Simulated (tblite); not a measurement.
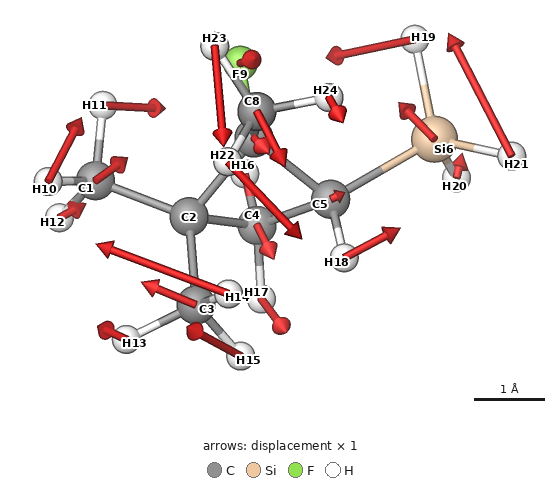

This is a relaxation of C7H15FSi. The starting structure is drawn; red arrows show the displacements, at their true length. The two geometries are superimposed by the best rigid fit.

Style: ball-and-stick. Shown from a free direction.

Level of theory: GFN2-xTB geometry optimisation, gas phase in tblite 0.8.0. 

Q: Atoms of which element are displaced furthest, and by how much?

A: Hydrogen: up to 2.11 Å, against 1.03 Å for fluorine.

Q: Describe the change and its energy.

A: The energy falls by 1.348 eV in 213 geometry steps. The atom that moves furthest after the best rigid fit is an H atom (2.11 Å). By element the largest moves are H 2.11 Å, F 1.03 Å, C 0.99 Å, Si 0.92 Å. Near-neighbour distances that change, for instance: C–Si 1.845 → 1.902 Å, C–H 1.132 → 1.088 Å, C–C 1.482 → 1.516 Å, C–C 1.523 → 1.555 Å. Among the angles between lasting bonds that change: C–C–C 118.4° → 109.6°, H–C–H 117.3° → 108.7°, C–C–C 107.8° → 114.7°. Among other motions, torsion angles change about C–C by about 50°, C–C by about 45°, C–C by about 45°. Cost: 3.4 s on 1 thread of Arm Neoverse N1 (shared host).
